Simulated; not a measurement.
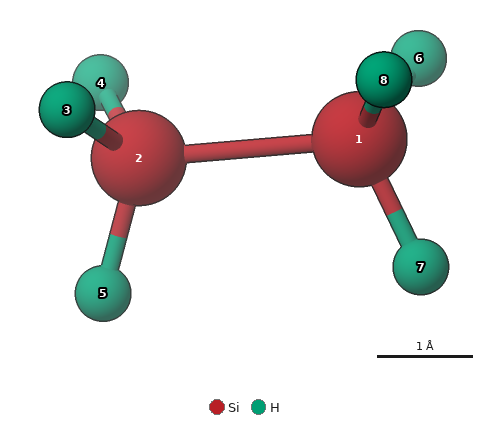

Fig. 1: The input geometry (ball-and-stick view, seen at a tilt; atoms are numbered from 1 in the order of the input).

Si2H6: molecular dynamics (part 1 of 5)

System: Si2H6.
Method: RKS r2SCANh/def2-SVP.

It belongs to a series of runs on one base structure; here: dynamics from the highest image of the converged band. Figures and captions count atoms from 1; the log counts them from 0 in places.

## Input file
```yaml
crystal:
  periodic: [false, false, false]
  atoms:
    - { symbol: Si, position_ang: [0.344272, -0.00854, -0.041334] }
    - { symbol: Si, position_ang: [1.037439, 0.011534, 2.213162] }
    - { symbol: H, position_ang: [0.134127, -0.846127, 3.036089] }
    - { symbol: H, position_ang: [2.429608, -0.514496, 2.334004] }
    - { symbol: H, position_ang: [1.002421, 1.39839, 2.761836] }
    - { symbol: H, position_ang: [1.444314, -0.507686, -0.91684] }
    - { symbol: H, position_ang: [-0.028976, 1.367763, -0.482614] }
    - { symbol: H, position_ang: [-0.841004, -0.900838, -0.210405] }
basis:
  gaussian: { orbitals: def2-SVP }
hamiltonian:
  xc: r2scanh
md:
  timestep: 0.5
  n_steps: 200
  ensemble: nve
  temperature: 300.0
  initial_velocities: maxwell_boltzmann
  seed: 6987
```

Command:
```bash
dft run input.yaml --threads 1 --pin off --max-ram 2048MiB --backend cpu --events-out ev --progress --plain --runs-dir out
```

## What the program printed
```
Engine: dft, aarch64-unknown-linux-gnu
Functional definition: r2SCANh
  parameter a = 0.1
  parameter k0 = 0.174
  parameter k1 = 0.065
  parameter a1 = 4.9479
  exchange = (1 - a)*r2scan_x(k0 = k0, k1 = k1, a1 = a1) + a*exact_x
  correlation = r2scan_c
680 factors; integrals over basis functions are off by at most 2.4e-4 eV
mean field evaluation 1: about -15845.5153 eV, gradient 8.6e0 eV
mean field evaluation 2: about -15845.8194 eV, gradient 2.7e0 eV
mean field evaluation 4: about -15845.8484 eV, gradient 4.7e-2 eV
mean field evaluation 8: about -15845.8451 eV, gradient 2.4e-4 eV
mean field -15845.84505476 eV, -582.3240650630 hartree, gradient 6.2e-6 eV, S^2 0.000000; 0 other end points of the search recorded, 0 dependent functions left out
the calculation of the forces begins
reference -15845.84506377 eV, -582.3240653941 hartree; 17, 17 occupied and 49, 49 virtual orbitals, 680 factors
md step     0: t =     0.00 fs  T =   300.0 K  F+E_penalty+E_count = -15845.84505476 eV  E_kin = 0.232668 eV  conserved = -15845.61238677 eV  (19 SCF iters)
these checks for a lower state are left out or cut short: starts, cluster_reference, orbital_swaps, neighbouring_geometries, increment
680 factors; integrals over basis functions are off by at most 2.4e-4 eV
mean field evaluation 16: about -15845.8410 eV, gradient 1.1e-5 eV
mean field -15845.84100684 eV, -582.3239163045 hartree, gradient 1.4e-5 eV, S^2 0.000000; 0 other end points of the search recorded, 0 dependent functions left out
the calculation of the forces begins
reference -15845.84101586 eV, -582.3239166361 hartree; 17, 17 occupied and 49, 49 virtual orbitals, 680 factors
md step     1: t =     0.50 fs  T =   294.8 K  F+E_penalty+E_count = -15845.84100684 eV  E_kin = 0.228670 eV  conserved = -15845.61233693 eV  (20 SCF iters)
[... from here on the SCF iterations and repeated set-up lines of each step are left out, up to the last step ...]
md step     2: t =     1.00 fs  T =   281.0 K  F+E_penalty+E_count = -15845.83020024 eV  E_kin = 0.217967 eV  conserved = -15845.61223283 eV  (21 SCF iters)
md step     3: t =     1.50 fs  T =   260.7 K  F+E_penalty+E_count = -15845.81424645 eV  E_kin = 0.202152 eV  conserved = -15845.61209415 eV  (21 SCF iters)
md step     4: t =     2.00 fs  T =   236.4 K  F+E_penalty+E_count = -15845.79531963 eV  E_kin = 0.183376 eV  conserved = -15845.61194407 eV  (21 SCF iters)
md step     5: t =     2.50 fs  T =   211.5 K  F+E_penalty+E_count = -15845.77579743 eV  E_kin = 0.163996 eV  conserved = -15845.61180191 eV  (21 SCF iters)
md step     6: t =     3.00 fs  T =   188.6 K  F+E_penalty+E_count = -15845.75793212 eV  E_kin = 0.146246 eV  conserved = -15845.61168581 eV  (21 SCF iters)
md step     7: t =     3.50 fs  T =   170.1 K  F+E_penalty+E_count = -15845.74356952 eV  E_kin = 0.131961 eV  conserved = -15845.61160837 eV  (19 SCF iters)
md step     8: t =     4.00 fs  T =   157.8 K  F+E_penalty+E_count = -15845.73394595 eV  E_kin = 0.122369 eV  conserved = -15845.61157677 eV  (18 SCF iters)
md step     9: t =     4.50 fs  T =   152.1 K  F+E_penalty+E_count = -15845.72956667 eV  E_kin = 0.117973 eV  conserved = -15845.61159337 eV  (18 SCF iters)
md step    10: t =     5.00 fs  T =   152.8 K  F+E_penalty+E_count = -15845.73016672 eV  E_kin = 0.118511 eV  conserved = -15845.61165577 eV  (19 SCF iters)
md step    11: t =     5.50 fs  T =   158.6 K  F+E_penalty+E_count = -15845.73475416 eV  E_kin = 0.122998 eV  conserved = -15845.61175599 eV  (21 SCF iters)
md step    12: t =     6.00 fs  T =   167.4 K  F+E_penalty+E_count = -15845.74173816 eV  E_kin = 0.129856 eV  conserved = -15845.61188170 eV  (21 SCF iters)
md step    13: t =     6.50 fs  T =   176.8 K  F+E_penalty+E_count = -15845.74913433 eV  E_kin = 0.137120 eV  conserved = -15845.61201446 eV  (20 SCF iters)
md step    14: t =     7.00 fs  T =   184.0 K  F+E_penalty+E_count = -15845.75484934 eV  E_kin = 0.142714 eV  conserved = -15845.61213500 eV  (21 SCF iters)
md step    15: t =     7.50 fs  T =   186.7 K  F+E_penalty+E_count = -15845.75700954 eV  E_kin = 0.144789 eV  conserved = -15845.61222026 eV  (21 SCF iters)
md step    16: t =     8.00 fs  T =   183.2 K  F+E_penalty+E_count = -15845.75431659 eV  E_kin = 0.142065 eV  conserved = -15845.61225115 eV  (21 SCF iters)
md step    17: t =     8.50 fs  T =   173.0 K  F+E_penalty+E_count = -15845.74635748 eV  E_kin = 0.134144 eV  conserved = -15845.61221301 eV  (21 SCF iters)
md step    18: t =     9.00 fs  T =   156.9 K  F+E_penalty+E_count = -15845.73381199 eV  E_kin = 0.121708 eV  conserved = -15845.61210388 eV  (21 SCF iters)
md step    19: t =     9.50 fs  T =   137.4 K  F+E_penalty+E_count = -15845.71846495 eV  E_kin = 0.106527 eV  conserved = -15845.61193827 eV  (21 SCF iters)
md step    20: t =    10.00 fs  T =   117.6 K  F+E_penalty+E_count = -15845.70296731 eV  E_kin = 0.091220 eV  conserved = -15845.61174685 eV  (21 SCF iters)
md step    21: t =    10.50 fs  T =   101.6 K  F+E_penalty+E_count = -15845.69035075 eV  E_kin = 0.078780 eV  conserved = -15845.61157104 eV  (19 SCF iters)
md step    22: t =    11.00 fs  T =    92.7 K  F+E_penalty+E_count = -15845.68338040 eV  E_kin = 0.071927 eV  conserved = -15845.61145300 eV  (19 SCF iters)
md step    23: t =    11.50 fs  T =    93.5 K  F+E_penalty+E_count = -15845.68390227 eV  E_kin = 0.072479 eV  conserved = -15845.61142373 eV  (18 SCF iters)
md step    24: t =    12.00 fs  T =   104.3 K  F+E_penalty+E_count = -15845.69237112 eV  E_kin = 0.080879 eV  conserved = -15845.61149238 eV  (18 SCF iters)
md step    25: t =    12.50 fs  T =   123.9 K  F+E_penalty+E_count = -15845.70770975 eV  E_kin = 0.096066 eV  conserved = -15845.61164368 eV  (19 SCF iters)
md step    26: t =    13.00 fs  T =   149.2 K  F+E_penalty+E_count = -15845.72754462 eV  E_kin = 0.115702 eV  conserved = -15845.61184271 eV  (21 SCF iters)
md step    27: t =    13.50 fs  T =   176.3 K  F+E_penalty+E_count = -15845.74874445 eV  E_kin = 0.136699 eV  conserved = -15845.61204567 eV  (21 SCF iters)
md step    28: t =    14.00 fs  T =   201.0 K  F+E_penalty+E_count = -15845.76809788 eV  E_kin = 0.155886 eV  conserved = -15845.61221233 eV  (21 SCF iters)
md step    29: t =    14.50 fs  T =   220.0 K  F+E_penalty+E_count = -15845.78294358 eV  E_kin = 0.170629 eV  conserved = -15845.61231483 eV  (21 SCF iters)
md step    30: t =    15.00 fs  T =   231.1 K  F+E_penalty+E_count = -15845.79161084 eV  E_kin = 0.179268 eV  conserved = -15845.61234243 eV  (21 SCF iters)
md step    31: t =    15.50 fs  T =   233.8 K  F+E_penalty+E_count = -15845.79360337 eV  E_kin = 0.181304 eV  conserved = -15845.61229958 eV  (21 SCF iters)
md step    32: t =    16.00 fs  T =   228.7 K  F+E_penalty+E_count = -15845.78954431 eV  E_kin = 0.177342 eV  conserved = -15845.61220242 eV  (21 SCF iters)
md step    33: t =    16.50 fs  T =   217.7 K  F+E_penalty+E_count = -15845.78094195 eV  E_kin = 0.168870 eV  conserved = -15845.61207151 eV  (20 SCF iters)
md step    34: t =    17.00 fs  T =   203.6 K  F+E_penalty+E_count = -15845.76985931 eV  E_kin = 0.157931 eV  conserved = -15845.61192866 eV  (21 SCF iters)
md step    35: t =    17.50 fs  T =   189.2 K  F+E_penalty+E_count = -15845.75855551 eV  E_kin = 0.146760 eV  conserved = -15845.61179555 eV  (21 SCF iters)
md step    36: t =    18.00 fs  T =   177.2 K  F+E_penalty+E_count = -15845.74914724 eV  E_kin = 0.137458 eV  conserved = -15845.61168936 eV  (21 SCF iters)
md step    37: t =    18.50 fs  T =   169.8 K  F+E_penalty+E_count = -15845.74333093 eV  E_kin = 0.131709 eV  conserved = -15845.61162234 eV  (19 SCF iters)
md step    38: t =    19.00 fs  T =   168.4 K  F+E_penalty+E_count = -15845.74218022 eV  E_kin = 0.130578 eV  conserved = -15845.61160181 eV  (18 SCF iters)
md step    39: t =    19.50 fs  T =   173.3 K  F+E_penalty+E_count = -15845.74602487 eV  E_kin = 0.134395 eV  conserved = -15845.61162992 eV  (17 SCF iters)
md step    40: t =    20.00 fs  T =   184.0 K  F+E_penalty+E_count = -15845.75441436 eV  E_kin = 0.142710 eV  conserved = -15845.61170389 eV  (21 SCF iters)
md step    41: t =    20.50 fs  T =   199.0 K  F+E_penalty+E_count = -15845.76616556 eV  E_kin = 0.154350 eV  conserved = -15845.61181591 eV  (20 SCF iters)
md step    42: t =    21.00 fs  T =   216.0 K  F+E_penalty+E_count = -15845.77949470 eV  E_kin = 0.167542 eV  conserved = -15845.61195268 eV  (21 SCF iters)
md step    43: t =    21.50 fs  T =   232.3 K  F+E_penalty+E_count = -15845.79223288 eV  E_kin = 0.180137 eV  conserved = -15845.61209560 eV  (21 SCF iters)
md step    44: t =    22.00 fs  T =   244.8 K  F+E_penalty+E_count = -15845.80211883 eV  E_kin = 0.189895 eV  conserved = -15845.61222338 eV  (21 SCF iters)
md step    45: t =    22.50 fs  T =   251.2 K  F+E_penalty+E_count = -15845.80714499 eV  E_kin = 0.194832 eV  conserved = -15845.61231338 eV  (21 SCF iters)
md step    46: t =    23.00 fs  T =   249.6 K  F+E_penalty+E_count = -15845.80592274 eV  E_kin = 0.193577 eV  conserved = -15845.61234532 eV  (20 SCF iters)
md step    47: t =    23.50 fs  T =   239.4 K  F+E_penalty+E_count = -15845.79800660 eV  E_kin = 0.185703 eV  conserved = -15845.61230408 eV  (21 SCF iters)
md step    48: t =    24.00 fs  T =   221.7 K  F+E_penalty+E_count = -15845.78411017 eV  E_kin = 0.171923 eV  conserved = -15845.61218738 eV  (21 SCF iters)
md step    49: t =    24.50 fs  T =   198.7 K  F+E_penalty+E_count = -15845.76612410 eV  E_kin = 0.154114 eV  conserved = -15845.61200988 eV  (21 SCF iters)
md step    50: t =    25.00 fs  T =   174.2 K  F+E_penalty+E_count = -15845.74687465 eV  E_kin = 0.135071 eV  conserved = -15845.61180326 eV  (21 SCF iters)
md step    51: t =    25.50 fs  T =   152.2 K  F+E_penalty+E_count = -15845.72962552 eV  E_kin = 0.118016 eV  conserved = -15845.61161001 eV  (21 SCF iters)
md step    52: t =    26.00 fs  T =   136.6 K  F+E_penalty+E_count = -15845.71741273 eV  E_kin = 0.105939 eV  conserved = -15845.61147389 eV  (19 SCF iters)
md step    53: t =    26.50 fs  T =   130.2 K  F+E_penalty+E_count = -15845.71236974 eV  E_kin = 0.100943 eV  conserved = -15845.61142669 eV  (18 SCF iters)
md step    54: t =    27.00 fs  T =   133.8 K  F+E_penalty+E_count = -15845.71523626 eV  E_kin = 0.103758 eV  conserved = -15845.61147864 eV  (17 SCF iters)
md step    55: t =    27.50 fs  T =   146.5 K  F+E_penalty+E_count = -15845.72520066 eV  E_kin = 0.113586 eV  conserved = -15845.61161496 eV  (19 SCF iters)
md step    56: t =    28.00 fs  T =   165.5 K  F+E_penalty+E_count = -15845.74012485 eV  E_kin = 0.128324 eV  conserved = -15845.61180107 eV  (21 SCF iters)
md step    57: t =    28.50 fs  T =   187.1 K  F+E_penalty+E_count = -15845.75707577 eV  E_kin = 0.145082 eV  conserved = -15845.61199359 eV  (21 SCF iters)
md step    58: t =    29.00 fs  T =   207.4 K  F+E_penalty+E_count = -15845.77299762 eV  E_kin = 0.160845 eV  conserved = -15845.61215239 eV  (20 SCF iters)
md step    59: t =    29.50 fs  T =   223.2 K  F+E_penalty+E_count = -15845.78533886 eV  E_kin = 0.173089 eV  conserved = -15845.61225005 eV  (21 SCF iters)
md step    60: t =    30.00 fs  T =   232.4 K  F+E_penalty+E_count = -15845.79249055 eV  E_kin = 0.180215 eV  conserved = -15845.61227558 eV  (21 SCF iters)
md step    61: t =    30.50 fs  T =   234.3 K  F+E_penalty+E_count = -15845.79397272 eV  E_kin = 0.181739 eV  conserved = -15845.61223390 eV  (21 SCF iters)
md step    62: t =    31.00 fs  T =   229.8 K  F+E_penalty+E_count = -15845.79037897 eV  E_kin = 0.178239 eV  conserved = -15845.61213978 eV  (21 SCF iters)
md step    63: t =    31.50 fs  T =   220.7 K  F+E_penalty+E_count = -15845.78314951 eV  E_kin = 0.171135 eV  conserved = -15845.61201416 eV  (21 SCF iters)
md step    64: t =    32.00 fs  T =   209.4 K  F+E_penalty+E_count = -15845.77424638 eV  E_kin = 0.162367 eV  conserved = -15845.61187949 eV  (21 SCF iters)
md step    65: t =    32.50 fs  T =   198.6 K  F+E_penalty+E_count = -15845.76580073 eV  E_kin = 0.154046 eV  conserved = -15845.61175461 eV  (21 SCF iters)
md step    66: t =    33.00 fs  T =   191.0 K  F+E_penalty+E_count = -15845.75979049 eV  E_kin = 0.148133 eV  conserved = -15845.61165711 eV  (21 SCF iters)
md step    67: t =    33.50 fs  T =   188.5 K  F+E_penalty+E_count = -15845.75776766 eV  E_kin = 0.146169 eV  conserved = -15845.61159897 eV  (19 SCF iters)
md step    68: t =    34.00 fs  T =   192.2 K  F+E_penalty+E_count = -15845.76066412 eV  E_kin = 0.149077 eV  conserved = -15845.61158684 eV  (18 SCF iters)
md step    69: t =    34.50 fs  T =   202.5 K  F+E_penalty+E_count = -15845.76867848 eV  E_kin = 0.157056 eV  conserved = -15845.61162249 eV  (19 SCF iters)
md step    70: t =    35.00 fs  T =   218.6 K  F+E_penalty+E_count = -15845.78124505 eV  E_kin = 0.169542 eV  conserved = -15845.61170276 eV  (19 SCF iters)
md step    71: t =    35.50 fs  T =   238.9 K  F+E_penalty+E_count = -15845.79708645 eV  E_kin = 0.185267 eV  conserved = -15845.61181981 eV  (21 SCF iters)
md step    72: t =    36.00 fs  T =   261.0 K  F+E_penalty+E_count = -15845.81434781 eV  E_kin = 0.202388 eV  conserved = -15845.61195969 eV  (20 SCF iters)
md step    73: t =    36.50 fs  T =   282.0 K  F+E_penalty+E_count = -15845.83081576 eV  E_kin = 0.218711 eV  conserved = -15845.61210492 eV  (21 SCF iters)
md step    74: t =    37.00 fs  T =   299.1 K  F+E_penalty+E_count = -15845.84420607 eV  E_kin = 0.231973 eV  conserved = -15845.61223315 eV  (21 SCF iters)
md step    75: t =    37.50 fs  T =   309.7 K  F+E_penalty+E_count = -15845.85250880 eV  E_kin = 0.240187 eV  conserved = -15845.61232224 eV  (21 SCF iters)
md step    76: t =    38.00 fs  T =   312.0 K  F+E_penalty+E_count = -15845.85434523 eV  E_kin = 0.241992 eV  conserved = -15845.61235356 eV  (21 SCF iters)
md step    77: t =    38.50 fs  T =   305.5 K  F+E_penalty+E_count = -15845.84927780 eV  E_kin = 0.236965 eV  conserved = -15845.61231265 eV  (21 SCF iters)
md step    78: t =    39.00 fs  T =   291.2 K  F+E_penalty+E_count = -15845.83800801 eV  E_kin = 0.225809 eV  conserved = -15845.61219906 eV  (21 SCF iters)
md step    79: t =    39.50 fs  T =   271.2 K  F+E_penalty+E_count = -15845.82236830 eV  E_kin = 0.210340 eV  conserved = -15845.61202873 eV  (21 SCF iters)
md step    80: t =    40.00 fs  T =   249.1 K  F+E_penalty+E_count = -15845.80506349 eV  E_kin = 0.193230 eV  conserved = -15845.61183304 eV  (21 SCF iters)
md step    81: t =    40.50 fs  T =   228.9 K  F+E_penalty+E_count = -15845.78917327 eV  E_kin = 0.177519 eV  conserved = -15845.61165378 eV  (21 SCF iters)
md step    82: t =    41.00 fs  T =   214.0 K  F+E_penalty+E_count = -15845.77750444 eV  E_kin = 0.165972 eV  conserved = -15845.61153207 eV  (21 SCF iters)
md step    83: t =    41.50 fs  T =   206.9 K  F+E_penalty+E_count = -15845.77195635 eV  E_kin = 0.160460 eV  conserved = -15845.61149647 eV  (20 SCF iters)
md step    84: t =    42.00 fs  T =   208.3 K  F+E_penalty+E_count = -15845.77308226 eV  E_kin = 0.161528 eV  conserved = -15845.61155407 eV  (20 SCF iters)
md step    85: t =    42.50 fs  T =   217.0 K  F+E_penalty+E_count = -15845.77998122 eV  E_kin = 0.168293 eV  conserved = -15845.61168827 eV  (20 SCF iters)
md step    86: t =    43.00 fs  T =   230.4 K  F+E_penalty+E_count = -15845.79055277 eV  E_kin = 0.178688 eV  conserved = -15845.61186452 eV  (21 SCF iters)
md step    87: t =    43.50 fs  T =   245.0 K  F+E_penalty+E_count = -15845.80202808 eV  E_kin = 0.189987 eV  conserved = -15845.61204125 eV  (20 SCF iters)
md step    88: t =    44.00 fs  T =   257.1 K  F+E_penalty+E_count = -15845.81161442 eV  E_kin = 0.199433 eV  conserved = -15845.61218134 eV  (21 SCF iters)
md step    89: t =    44.50 fs  T =   264.1 K  F+E_penalty+E_count = -15845.81707589 eV  E_kin = 0.204816 eV  conserved = -15845.61226035 eV  (21 SCF iters)
md step    90: t =    45.00 fs  T =   264.1 K  F+E_penalty+E_count = -15845.81712260 eV  E_kin = 0.204853 eV  conserved = -15845.61226988 eV  (21 SCF iters)
md step    91: t =    45.50 fs  T =   257.0 K  F+E_penalty+E_count = -15845.81155755 eV  E_kin = 0.199342 eV  conserved = -15845.61221561 eV  (21 SCF iters)
md step    92: t =    46.00 fs  T =   243.8 K  F+E_penalty+E_count = -15845.80120264 eV  E_kin = 0.189090 eV  conserved = -15845.61211253 eV  (20 SCF iters)
md step    93: t =    46.50 fs  T =   226.5 K  F+E_penalty+E_count = -15845.78766688 eV  E_kin = 0.175685 eV  conserved = -15845.61198158 eV  (21 SCF iters)
md step    94: t =    47.00 fs  T =   207.8 K  F+E_penalty+E_count = -15845.77302463 eV  E_kin = 0.161182 eV  conserved = -15845.61184252 eV  (20 SCF iters)
md step    95: t =    47.50 fs  T =   190.5 K  F+E_penalty+E_count = -15845.75948158 eV  E_kin = 0.147765 eV  conserved = -15845.61171614 eV  (21 SCF iters)
md step    96: t =    48.00 fs  T =   177.2 K  F+E_penalty+E_count = -15845.74905794 eV  E_kin = 0.137440 eV  conserved = -15845.61161748 eV  (19 SCF iters)
md step    97: t =    48.50 fs  T =   169.9 K  F+E_penalty+E_count = -15845.74333602 eV  E_kin = 0.131778 eV  conserved = -15845.61155784 eV  (19 SCF iters)
md step    98: t =    49.00 fs  T =   169.9 K  F+E_penalty+E_count = -15845.74327512 eV  E_kin = 0.131732 eV  conserved = -15845.61154356 eV  (18 SCF iters)
md step    99: t =    49.50 fs  T =   177.3 K  F+E_penalty+E_count = -15845.74910499 eV  E_kin = 0.137528 eV  conserved = -15845.61157652 eV  (18 SCF iters)
md step   100: t =    50.00 fs  T =   191.7 K  F+E_penalty+E_count = -15845.76029675 eV  E_kin = 0.148643 eV  conserved = -15845.61165356 eV  (19 SCF iters)
md step   101: t =    50.50 fs  T =   211.3 K  F+E_penalty+E_count = -15845.77561368 eV  E_kin = 0.163846 eV  conserved = -15845.61176720 eV  (21 SCF iters)
md step   102: t =    51.00 fs  T =   233.8 K  F+E_penalty+E_count = -15845.79323832 eV  E_kin = 0.181334 eV  conserved = -15845.61190432 eV  (20 SCF iters)
md step   103: t =    51.50 fs  T =   256.5 K  F+E_penalty+E_count = -15845.81097874 eV  E_kin = 0.198931 eV  conserved = -15845.61204773 eV  (21 SCF iters)
md step   104: t =    52.00 fs  T =   276.4 K  F+E_penalty+E_count = -15845.82654300 eV  E_kin = 0.214365 eV  conserved = -15845.61217799 eV  (21 SCF iters)
md step   105: t =    52.50 fs  T =   290.9 K  F+E_penalty+E_count = -15845.83786044 eV  E_kin = 0.225587 eV  conserved = -15845.61227359 eV  (20 SCF iters)
md step   106: t =    53.00 fs  T =   298.0 K  F+E_penalty+E_count = -15845.84342058 eV  E_kin = 0.231105 eV  conserved = -15845.61231513 eV  (21 SCF iters)
md step   107: t =    53.50 fs  T =   296.9 K  F+E_penalty+E_count = -15845.84257368 eV  E_kin = 0.230284 eV  conserved = -15845.61229013 eV  (21 SCF iters)
md step   108: t =    54.00 fs  T =   288.2 K  F+E_penalty+E_count = -15845.83572285 eV  E_kin = 0.223526 eV  conserved = -15845.61219678 eV  (20 SCF iters)
md step   109: t =    54.50 fs  T =   273.7 K  F+E_penalty+E_count = -15845.82433845 eV  E_kin = 0.212291 eV  conserved = -15845.61204788 eV  (21 SCF iters)
md step   110: t =    55.00 fs  T =   256.4 K  F+E_penalty+E_count = -15845.81074530 eV  E_kin = 0.198874 eV  conserved = -15845.61187170 eV  (21 SCF iters)
md step   111: t =    55.50 fs  T =   239.8 K  F+E_penalty+E_count = -15845.79768329 eV  E_kin = 0.185977 eV  conserved = -15845.61170599 eV  (21 SCF iters)
md step   112: t =    56.00 fs  T =   227.1 K  F+E_penalty+E_count = -15845.78772102 eV  E_kin = 0.176132 eV  conserved = -15845.61158947 eV  (20 SCF iters)
```

The r2SCANh/def2-SVP dynamics run behind this (8 atoms in its input) took 8.3 min of wall time on one thread of Arm Neoverse V1, with a peak memory of 0.13 GiB. The host was shared, and the program was a development build.
